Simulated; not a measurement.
# Electron–phonon scattering in Nb2S2N MXene sheet, part 2 of 3

Question: is the lattice of Nb2S2N MXene sheet stable, and if so, what are its coupling constant and resistivity?

DFT PBEsol, scalar-relativistic, plane waves, PAW.

So far. Step 3 (Relaxation): Little changed from the start: no atom moved by 0.005 Å and no cell edge by 0.1 %.

### 4. Tight relaxation

Phonons are second derivatives about the minimum, so the remaining forces must be small: the thresholds are tightened.

input.yaml reads:

```yaml
crystal:
  lattice:
    - [3.2659403533, 0.0, 0.0]
    - [-1.6329701766, 2.8283873132, 0.0]
    - [0.0, 0.0, 34.729272219]
  atoms:
    - { symbol: S, position: [0.0, 0.0, 0.1718343508] }
    - { symbol: Nb, position: [0.3333333333, 0.6666666667, 0.2179073117] }
    - { symbol: "N", position: [0.6666666667, 0.3333333333, 0.2505091366] }
    - { symbol: Nb, position: [0.0, 0.0, 0.2831109616] }
    - { symbol: S, position: [0.3333333333, 0.6666666667, 0.3291839225] }
  periodic: [true, true, false]
kpoints:
  mp_grid: { grid: [9, 9, 1] }
hamiltonian:
  xc: pbesol
scf:
  occupations: { method: methfessel_paxton, width: 0.2 }
output:
  forces: true
  stress: true
  eigenvalues: true
relax:
  adjacent_minimum: "off"
  f_tol: 0.001
  max_steps: 60
  cell: { stress_2d_tol: 0.002 }
```

On the command line:

```sh
$ dft run input.yaml --threads 4 --pin off --max-ram 16384MiB --backend cpu --events-out ev --progress --plain --runs-dir out
```

Numbers of over 12 decimals in the logs are rounded to 6 here.

The log of the run:

```text
[the first part of the log is left out]
  E_core_change = 0.529415  (= ΣΔE_core)
  E_smearing   = -0.000847  (= −TS)
  E_closure    = -0.000000  (closes the sum)
  Σ components = -11145.011411   (vs F -11145.011411, Δ=0.00e0)
--- Forces (eV/Å), atoms counted from 1 ---
  atom   1  S     -0.00000000     0.00000000     0.00001045
  atom   2  Nb     0.00000000    -0.00000000     0.00059921
  atom   3  N     -0.00000000    -0.00000000     0.00000000
  atom   4  Nb     0.00000000     0.00000000    -0.00059921
[...]
--- Relaxed structure (3 steps of the walk, 3 accepted, 1 SCFs on fresh bases) ---
[...]
cell:  # Å, volume = 320.8284 Å³
    - [3.266053, -2.8868493860649402e-11, 0]
    - [-1.633026, 2.828485, 0]
    - [0, 0, 34.729272219]
  atoms:
    - { symbol: S, position: [0, -2.7379735935574547e-17, 0.171842] }
    - { symbol: Nb, position: [0.333333, 0.666667, 0.217906] }
    - { symbol: N, position: [0.666667, 0.333333, 0.25050913664] }
    - { symbol: Nb, position: [0, -2.7384673669133126e-17, 0.283112] }
    - { symbol: S, position: [0.333333, 0.666667, 0.329177] }
[key lines of the parts left out:]
P = ½ c Tr σ = -0.0012 N/m
```

The job ended after 7.3 s (4 threads of Arm Neoverse V2, shared host; peak memory 0.7 GiB; 27 s of CPU time).

Little changed from the start: no atom moved by 0.005 Å and no cell edge by 0.1 %.

### 5. Phonons: q 2×2×1, k 6×6×1

Before any scattering is computed, the phonons show whether the structure is a minimum.

input.yaml reads:

```yaml
crystal:
  lattice:
    - [3.2660529941, 0.0, 0.0]
    - [-1.633026497, 2.828484863, 0.0]
    - [0.0, 0.0, 34.729272219]
  atoms:
    - { symbol: S, position: [0.0, 0.0, 0.171841676] }
    - { symbol: Nb, position: [0.3333333333, 0.6666666667, 0.2179062602] }
    - { symbol: "N", position: [0.6666666667, 0.3333333333, 0.2505091366] }
    - { symbol: Nb, position: [0.0, 0.0, 0.2831120131] }
    - { symbol: S, position: [0.3333333333, 0.6666666667, 0.3291765973] }
  periodic: [true, true, false]
kpoints:
  mp_grid: { grid: [6, 6, 1] }
hamiltonian:
  xc: pbesol
scf:
  occupations: { method: methfessel_paxton, width: 0.2 }
output:
  eigenvalues: true
phonons:
  method: dfpt
  qmesh: [2, 2, 1]
  temperatures: { t_max: 1000, t_step: 50 }
  qpath:
    path:
      - [0.0, 0.0, 0.0]
      - [0.5, 0.0, 0.0]
      - [0.33333333, 0.33333333, 0.0]
      - [0.0, 0.0, 0.0]
    npoints: 10
```

The log of the run:

```text
Warning: crystal.symmetry: narrowed to the stabiliser of the run's FFT grids — unitary ops 12 → 6. A phonons.method: dfpt run fills in the rows of the dynamical matrix that it does not solve by its symmetry operations, which is exact only for operations that map its FFT grids onto themselves: filled in by any other, the frequencies could depend on the order in which like atoms are typed, or, by more than the grids' own error, on where the crystal sits among the grids' points. Excluded: 6 operations. The run can therefore solve more perturbations, solve them on more k-points, or both, and cost more. [rest of the remark cut]
[...]
Crystal: 5 atoms, lattice volume = 320.828 Å³
Basis set: ecut = 420 eV, 6393 PW (Γ), exchange–correlation on 48×48×480 points (8 copies of the dense FFT grid, shifted against one another)
Bands: 27, of which v1, the nominal top of the filled ones, is band 22 counted from 1 (21 counted from 0)
Symmetry: 12 space group operations
k-points: 7 of 36 (irreducible under 6 space group operations, time reversal used)
[...]
SCF iter   1: F=—  HF=-11144.979312 eV  |F-HF|=—  |Δ(HF+E_count)|=         —  Δρ=4.59e-3  dr2=5.33e-2  ethr=1.77e-3  ⟨swp⟩=12.1  Hψ=1441  notcnv=0
[...]
SCF iter  10: F=-11144.974971 eV  HF=-11144.974971 eV  |F-HF|=6.55e-11  |Δ(HF+E_count)|=  5.13e-10  S|Δr|=    0.00e0  Δρ=2.50e-8  dr2=1.98e-12  ethr=1.00e-12  ⟨swp⟩=15.0  Hψ=1631  notcnv=0
SCF 1 converged in 10 iterations: F = -11144.974971 eV  dr2 = 1.98e-12
[...]
phonons: the bands overlap, so this run is a metal and interpolates without the dipole-dipole term. If the crystal is really an insulator or semiconductor, its LO-TO splitting is missing
NSCF: frozen V_eff on 7 k-points
WARN: eigensolver did not converge (k=1): 1 band(s) unlocked after 2 eigensolves, warm-restarted (20 sweeps on the last) at ethr=1.36e-12 eV (storage-precision floor; scheduled 1.00e-12 eV) (lowest unlocked band 26, counted from 0; max residual 1.94e-5 eV among the unlocked bands, 1.94e-5 eV over every band; other slots of this pass that fall short are told together in one closing line; warning suppressed until the next SCF loop or pass starts)
[...]
DFPT response loops at q = (0, 0, 0) (fractional): preconditioner auto → none (partly filled bands, converged f_vac=0.739); β = 0.50; Broyden in place of MSR1
[...]
SCF converged after 10 iterations
Stability not checked: this state was not tested for a lower state beside it, because cold or Methfessel-Paxton smearing, or corrected tetrahedra, fill the levels in a way that the test cannot read (fill_not_monotonic; see scf.lower_state_search)
Free energy (F): -11144.974971 eV
[...]
Internal energy: -11144.975666 eV  (E = F + TS)
E sigma→0 (E₀):  -11144.975145 eV
Entropy (-TS):   0.000695 eV (0.139 meV/atom)
Fermi energy:    -5.232088 eV
[...]
--- Band table (eV; the first three rows and the last of 7) ---
  k-point 0: bands = [... 18 lower, -6.8109, -6.8109, -6.1245, -6.1245, -5.7436, -4.6392, -4.2572, -4.2572, ... 1 higher]
  k-point 1: bands = [... 18 lower, -7.4095, -7.3888, -6.8986, -5.5257, -5.1414, -4.3358, -3.6856, -3.6724, ... 1 higher]
  k-point 2: bands = [... 18 lower, -7.9638, -7.6445, -7.3504, -4.7961, -4.5363, -4.3589, -3.1042, -3.0210, ... 1 higher]
  k-point 6: bands = [... 18 lower, -8.9023, -8.9023, -5.5185, -5.5185, -5.0104, -3.1690, -3.1690, -2.7396, ... 1 higher]
--- Phonons (Γ-DFPT): 10 representative perturbations + reference (Σ response iterations 55) ---
  ASR residual: 4.959e-5 → 0.000e0 eV/Å²; symmetrization residual: 5.365e-6 eV/Å²
  The last average, over the group as it would stand without the narrowing to the FFT grids, took up to 1.377e-6 eV/Å² of the zone centre's force constants
  ASR residual per site (eV/Å²): 1.19e-5 4.96e-5 4.88e-5 4.85e-5 1.03e-5
  Γ frequencies (cm⁻¹): 0.00 0.00 0.00 136.48 136.48 210.99 258.55 258.55 273.00 273.00 390.88 418.26 463.16 565.36 565.36
--- Phonons (arbitrary-q DFPT): 2 irreducible q on the 2×2×1 mesh ---
  q = [0.0000, 0.0000, 0.0000] (star 1, of the zone-centre solve; hermiticity 4.48e-7, symmetrization 3.95e-11, taken by the last average 5.76e-8): -0.00 0.00 0.00 136.48 136.48 210.99 258.55 258.55 273.00 273.00 390.88 418.26 463.16 565.36 565.36
  q = [0.0000, -0.5000, 0.0000] (star 3, 15 solved perturbations on 13 of 36 k-point pairs; hermiticity 1.15e-6, symmetrization 4.43e-10, taken by the last average 9.56e-8): -149.40 45.49 51.05 130.59 151.26 170.00 251.74 273.96 310.11 323.19 341.96 362.83 431.57 555.52 569.31
  sum rule: each row above includes the acoustic sum rule's correction from the zone centre's row sums; it moved no ω² by more than (0.97 cm⁻¹)²
  mesh force constants: q→R imaginary residual 2.90e-17; ASR residual 4.959e-5 → 0.000e0 eV/Å²; symmetrization residual 1.599e-14 eV/Å²
  interpolated dispersion: 31 rows × 15 modes
  density of states and harmonic sums: on the 22×22×1 q-mesh, interpolated from the force constants of a 2×2×1 supercell (no non-analytic term)
  largest difference from the sums on the solved wave vectors: F 1.30e-1 eV, S 1.62e-4 and C_V 5.00e-5 eV/K
  zero-point energy: 0.246834 eV/cell   skipped modes (ω ≤ 0): 98, of them read as no rigid motion or as one in doubt: 95 (1.866e0 modes/cell left out, lowest -149.40 cm⁻¹)   left out of the sums: 1.25e-1 of the cell's modes: C_V's classical limit lies that fraction below 3 k_B per atom; for a crystal, a wire or a layer, F and S can be off by more, and a phonons.interpolated_qmesh denser along its periods is the remedy for the sampling
```

The job ended after 93 s (4 threads; peak memory 1.2 GiB).

Numbers from this step:

```
share of imaginary modes in the plain interpolation between solved wavevectors : 0.1252
highest frequency, solved or plainly interpolated                              : 569.3 cm⁻¹
```

Solved on the 2×2×1 mesh alone; all other wavevectors are interpolated. Phonon branches along the path, in cm⁻¹:

```tsv
point	branch 1	branch 2	branch 3	branch 4	branch 12	branch 13	branch 14	branch 15
Γ	0	0	0	136	418	463	565	565
M	-149	46	51	131	363	432	556	569
K	-77	-77	105	116	339	429	561	561
Γ	0	0	0	136	418	463	565	565
```

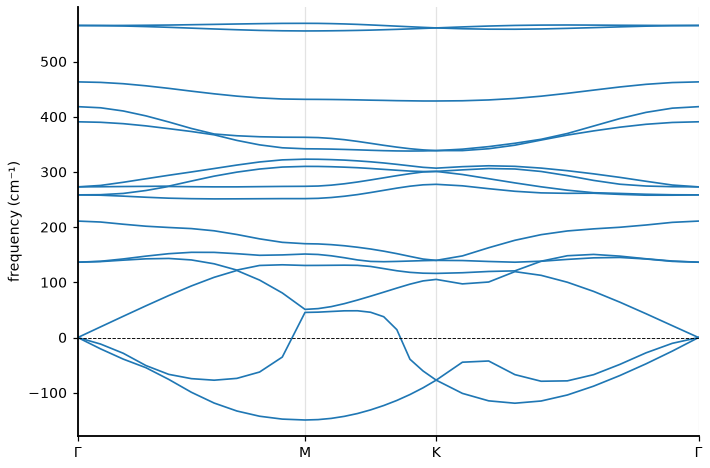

Phonon branches along the path.

Lowest modes at the softest wavevector of the mesh. Modes at q = (0.000, 0.500, 0.000), with each element's share of the kinetic energy (negative means imaginary):

```tsv
mode	frequency (cm⁻¹)	S %	Nb %	N %
1	-149.4	5	95	0
2	45.5	10	90	0
3	51.0	8	83	9
4	130.6	2	94	4
5	151.3	12	84	5
6	170.0	19	81	0
```

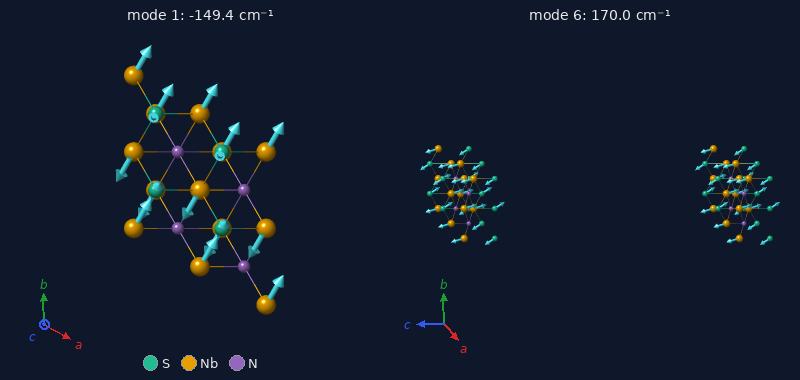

Displacement patterns of modes 1 and 6 at q = (0.000, 0.500, 0.000); arrows are exaggerated. Bonds to atoms that aren't drawn are left out. 2×2×2 cells are drawn. Some periodic images of atoms are drawn too.

Among the solved wavevectors the lowest mode, translations apart, is -149 cm⁻¹, imaginary.

### 6. Phonons by linear response: q 3×3×1, k 9×9×1

An imaginary mode on so few k-points may come from the sampling, so the phonons are repeated with another q and k mesh.

Edit input.yaml of step 5 so:

```diff
@@ -13,3 +13,3 @@
 kpoints:
-  mp_grid: { grid: [6, 6, 1] }
+  mp_grid: { grid: [9, 9, 1] }
 hamiltonian:
@@ -22,3 +22,3 @@
   method: dfpt
-  qmesh: [2, 2, 1]
+  qmesh: [3, 3, 1]
   temperatures: { t_max: 1000, t_step: 50 }
```

The log of the run:

```text
[...]
Crystal: 5 atoms, lattice volume = 320.828 Å³
Basis set: ecut = 420 eV, 6393 PW (Γ), exchange–correlation on 48×48×480 points (8 copies of the dense FFT grid, shifted against one another)
Bands: 27, of which v1, the nominal top of the filled ones, is band 22 counted from 1 (21 counted from 0)
Symmetry: 12 space group operations
k-points: 12 of 81 (irreducible under 6 space group operations, time reversal used)
[...]
SCF iter   1: F=—  HF=-11145.017132 eV  |F-HF|=—  |Δ(HF+E_count)|=         —  Δρ=4.73e-3  dr2=5.91e-2  ethr=1.77e-3  ⟨swp⟩=12.3  Hψ=2477  notcnv=0
[...]
SCF iter   9: F=-11145.011411 eV  HF=-11145.011411 eV  |F-HF|=4.00e-11  |Δ(HF+E_count)|=   7.57e-9  S|Δr|=    0.00e0  Δρ=4.76e-8  dr2=8.64e-12  ethr=1.00e-12  ⟨swp⟩=15.5  Hψ=3212  notcnv=0
SCF 1 converged in 9 iterations: F = -11145.011411 eV  dr2 = 8.64e-12
[...]
SCF converged after 9 iterations
[...]
Free energy (F): -11145.011411 eV
[...]
Internal energy: -11145.010565 eV  (E = F + TS)
E sigma→0 (E₀):  -11145.011200 eV
Entropy (-TS):   -0.000847 eV (-0.169 meV/atom)
Fermi energy:    -5.380810 eV
[...]
--- Band table (eV; the first three rows and the last of 12) ---
  k-point 0: bands = [... 18 lower, -6.8306, -6.8306, -6.1429, -6.1429, -5.7631, -4.6607, -4.2751, -4.2751, ... 1 higher]
  k-point 1: bands = [... 18 lower, -7.3201, -7.3150, -6.5185, -5.7037, -5.3875, -4.4108, -4.0528, -4.0328, ... 1 higher]
  k-point 2: bands = [... 18 lower, -7.6755, -7.3678, -7.2577, -5.3877, -4.9757, -4.3155, -3.4911, -3.2957, ... 1 higher]
  k-point 11: bands = [... 18 lower, -8.9173, -8.9173, -5.5388, -5.5388, -5.0271, -3.1876, -3.1876, -2.7566, ... 1 higher]
[...]
ASR residual: 7.965e-5 → 0.000e0 eV/Å²; symmetrization residual: 8.144e-6 eV/Å²
[...]
ASR residual per site (eV/Å²): 2.32e-5 7.97e-5 4.69e-5 7.69e-5 2.14e-5
[...]
--- Phonons (arbitrary-q DFPT): 3 irreducible q on the 3×3×1 mesh ---
[...]
q = [0.3333, 0.3333, 0.0000] (star 2, 10 solved perturbations in 320 linear systems a pass and spin channel, the states on 45 of 81 k-point pairs; hermiticity 4.28e-7, symmetrization 3.56e-8, taken by the last average 9.42e-8): 103.46 103.46 131.11 158.59 158.59 188.20 296.44 298.24 298.69 298.69 334.66 334.66 469.71 561.15 561.15
[...]
interpolated dispersion: 31 rows × 15 modes
[...]
zero-point energy: 0.262205 eV/cell   skipped modes (ω ≤ 0): 3   left out of the sums: 3.47e-4 of the cell's modes: C_V's classical limit lies that fraction below 3 k_B per atom; for a crystal, a wire or a layer, F and S can be off by more, and a phonons.interpolated_qmesh denser along its periods is the remedy for the sampling
```

Run time: 4.7 min. Hardware: 4 threads; peak memory 1.5 GiB; 18 min of CPU time.

Numbers from this step:

```yaml
zero_point_energy: 0.2622 eV/cell
share_of_imaginary_modes_in_the_plain_interpolation_between_solved_wavevectors: 0
highest_frequency_solved_or_plainly_interpolated: 568.8 cm⁻¹
```

Solved on the 3×3×1 mesh alone; all other wavevectors are interpolated. The phonon branches at the labelled points (cm⁻¹):

```tsv
point	branch 1	branch 2	branch 3	branch 4	branch 12	branch 13	branch 14	branch 15
Γ	0	0	0	140	415	444	567	567
M	74	92	124	157	359	452	555	569
K	104	104	131	159	335	470	561	561
Γ	0	0	0	140	415	444	567	567
```

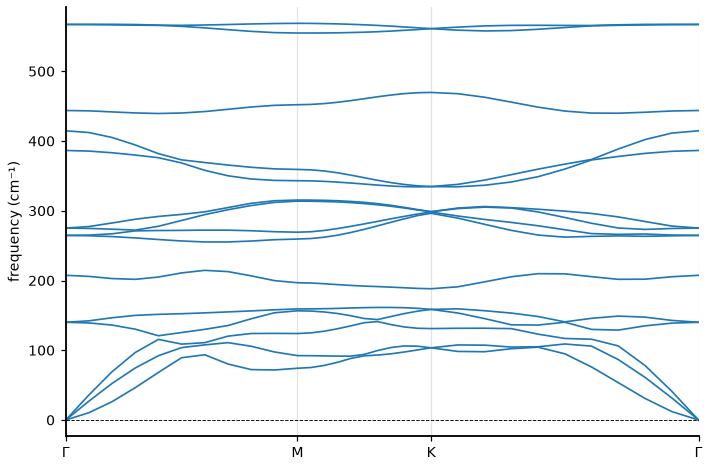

Phonon branches along the path.

Among the solved wavevectors the lowest mode, translations apart, is 84.4 cm⁻¹, so these are real on this k mesh. This mesh lacks the wavevector at which the coarser one was unstable.

(Continued in part 3 of 3.)

[Logs are printed without paths, hosts, clocks, repeated set-up lines and the standing remarks that a program may print on its own settings, such as how far it seeks lower states.]

[Hosts, paths, dates, database ids (printed as entryN), source tags and the programs' standing remarks are cut or masked in the printed files.]
